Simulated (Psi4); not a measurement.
**U-wB97M-V/aug-cc-pVTZ (density fitting, sweep point 2) run of FeF2 (SMILES [F][Fe][F])**

What is the energy change on altering one bond length of FeF2 at U-wB97M-V/aug-cc-pVTZ (density fitting, sweep point 2)? 

The calculation is run with Psi4 1.11.

### Step 1. The system as given

FeF2: 3 atoms, total charge 0, spin state quintet. As SMILES, `[F][Fe][F]`. The shape comes from GFN2-xTB, which is rough for such elements, and wasn't checked as a minimum.

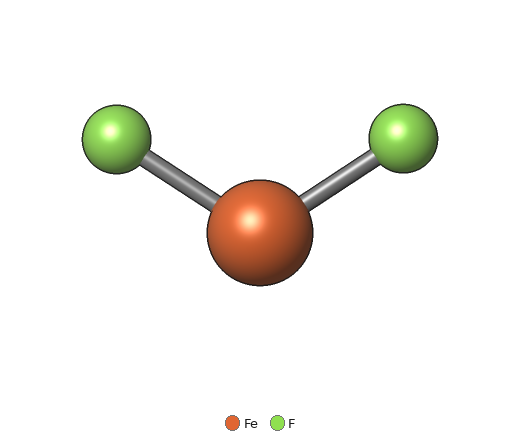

Viewed from a chosen angle; iron orange, fluorine green.

### Step 2. A single-point energy at U-wB97M-V/aug-cc-pVTZ (density fitting, sweep point 2)

The input, job.dat:

```
memory 1600 MB

molecule system {
  0 5
  Fe    -1.08736731    -0.62504581    -0.01436192
  F      0.52313288     0.28281641     2.85930680
  F      0.56421553     0.34222940    -2.84494489
  units au
  symmetry c1
}

set reference uks
set puream true
set scf_type df
set dft_radial_points 99
set dft_spherical_points 590
set maxiter 150

energy('wb97m-v/aug-cc-pVTZ')
```

Run with:

```
psi4 -n 1 job.dat job.out
```

job.out:

```text
[...]
  Running in c1 symmetry.
[...]
  Nuclear repulsion =  151.162023903731239
[...]
  Multiplicity = 5
[...]
  Nalpha       = 24
  Nbeta        = 20
[...]
    Number of basis functions: 185
[...]
   @DF-UKS iter   1: -1455.72739347684296    5.65711e+00   2.92823e-02 DIIS/ADIIS
[...]
   @DF-UKS iter  24: -1463.45702392475437   -1.06083e-07   7.33191e-07 DIIS
[...]
   @S^2 Observed:                6.011095104E+00
[...]
    Orbital Energies [Eh]
    ---------------------
    Alpha Occupied:
       1A   -256.642023     2A    -30.369304     3A    -26.145131
       4A    -26.128207     5A    -26.119758     6A    -24.846273
       7A    -24.846269     8A     -3.761960     9A     -2.545371
      10A     -2.511936    11A     -2.492622    12A     -1.241217
      13A     -1.237895    14A     -0.588546    15A     -0.581437
      16A     -0.557593    17A     -0.537455    18A     -0.535415
      19A     -0.484994    20A     -0.470811    21A     -0.467349
      22A     -0.450335    23A     -0.449462    24A     -0.423886
    Alpha Virtual:
      25A     -0.052561    26A      0.010360    27A      0.021109
[...]
  @DF-UKS Final Energy: -1463.45702392475437
   => Energetics <=
    Nuclear Repulsion Energy =            151.1620239037312388
    One-Electron Energy =               -2326.6940461934573250
    Two-Electron Energy =                 771.3424673807318186
    DFT Exchange-Correlation Energy =     -59.4527067371594811
    Empirical Dispersion Energy =           0.0000000000000000
    VV10 Nonlocal Energy =                  0.1852377213998500
    Total Energy =                      -1463.4570239247543668
[...]
 Multipole Moments:
 ------------------------------------------------------------------------------------
     Multipole            Electronic (a.u.)      Nuclear  (a.u.)        Total (a.u.)
 ------------------------------------------------------------------------------------
 L = 1.  Multiply by 2.5417464519 to convert [e a0] to [Debye]
 Dipole X            :          2.4506053           -0.3787766            2.0718287
 Dipole Y            :         -0.0280926            0.0043374           -0.0237552
 Dipole Z            :         -0.0000007           -0.0000000           -0.0000007
 Magnitude           :                                                    2.0719648
[...]
```

Run time: 3 min. Hardware: 1 thread of AMD EPYC 9R14 (Zen 4), shared host; peak memory 1.7 GiB.

### Step 3. The distorted shape at the same level

The input, f2fe.in:

```
memory 1600 mb

molecule molecule1 {
  0 5
  Fe    -1.41767821    -0.81849708     0.55174523
  F      0.19282198     0.08936515     3.42541395
  F      0.56421553     0.34222940    -2.84494489
  units bohr
  symmetry c1
}

set globals {
  reference            uks
  puream               true
  scf_type             df
  dft_radial_points    99
  dft_spherical_points 590
  maxiter              150
}

energy_value, wavefunction = energy('wb97m-v/aug-cc-pVTZ', return_wfn=True)
print_variables()
```

Run with:

```
psi4 f2fe.in f2fe.out -n 1
```

f2fe.out:

```text
[...]
  Running in c1 symmetry.
[...]
  Nuclear repulsion =  138.434586836795916
[...]
  Multiplicity = 5
[...]
  Nalpha       = 24
  Nbeta        = 20
[...]
    Number of basis functions: 185
[...]
   @DF-UKS iter   1: -1454.82360938773218    6.37659e+00   2.94343e-02 ADIIS/DIIS
[...]
   @DF-UKS iter  23: -1463.42219679279901   -1.43868e-08   5.62553e-07 DIIS
[...]
   @S^2 Observed:                6.007264961E+00
[...]
    Orbital Energies [Eh]
    ---------------------
    Alpha Occupied:
       1A   -256.676481     2A    -30.400279     3A    -26.179482
       4A    -26.154797     5A    -26.152660     6A    -24.868316
       7A    -24.801254     8A     -3.792423     9A     -2.580665
      10A     -2.532614    11A     -2.527555    12A     -1.260796
      13A     -1.173518    14A     -0.608464    15A     -0.584220
      16A     -0.584135    17A     -0.549291    18A     -0.524021
      19A     -0.491722    20A     -0.486759    21A     -0.483928
      22A     -0.432234    23A     -0.423141    24A     -0.421690
    Alpha Virtual:
      25A     -0.071941    26A      0.002925    27A      0.014927
[...]
  @DF-UKS Final Energy: -1463.42219679279901
   => Energetics <=
    Nuclear Repulsion Energy =            138.4345868367959156
    One-Electron Energy =               -2300.8132692473327552
    Two-Electron Energy =                 758.1804307483446337
    DFT Exchange-Correlation Energy =     -59.4101627088191648
    Empirical Dispersion Energy =           0.0000000000000000
    VV10 Nonlocal Energy =                  0.1862175782122534
    Total Energy =                      -1463.4221967927990136
[...]
 Multipole Moments:
 ------------------------------------------------------------------------------------
     Multipole            Electronic (a.u.)      Nuclear  (a.u.)        Total (a.u.)
 ------------------------------------------------------------------------------------
 L = 1.  Multiply by 2.5417464519 to convert [e a0] to [Debye]
 Dipole X            :          2.8137025           -0.4173102            2.3963922
 Dipole Y            :          0.6575972           -0.0526524            0.6049448
 Dipole Z            :          0.0000001           -0.0000000            0.0000001
 Magnitude           :                                                    2.4715691
[...]
```

Wall time 3 min (1 thread of AMD EPYC 9R14 (Zen 4), shared host); peak memory 1.7 GiB.

### Step 4. What came out

At U-wB97M-V/aug-cc-pVTZ (density fitting, sweep point 2):

```
                                                          quantity           value
                                         first shape: total energy  -1463.45702 Eh
                                        first shape: dipole moment          5.27 D
                   first shape: HOMO energy (highest over α and β)       -10.55 eV
                    first shape: LUMO energy (lowest over α and β)        -1.96 eV
                                                 first shape: ⟨S²⟩           6.011
                                     distorted shape: total energy  -1463.42220 Eh
                                    distorted shape: dipole moment          6.28 D
               distorted shape: HOMO energy (highest over α and β)       -11.15 eV
                distorted shape: LUMO energy (lowest over α and β)        -2.41 eV
                                             distorted shape: ⟨S²⟩           6.007
energy change with the Fe1–F3 bond stretched from 1.808 to 2.170 Å        0.948 eV
```

In words: With the Fe1–F3 bond stretched from 1.808 to 2.170 Å the energy rises by 0.95 eV (91.4 kJ/mol). The first shape isn't relaxed at this level, so the change isn't measured from a minimum.
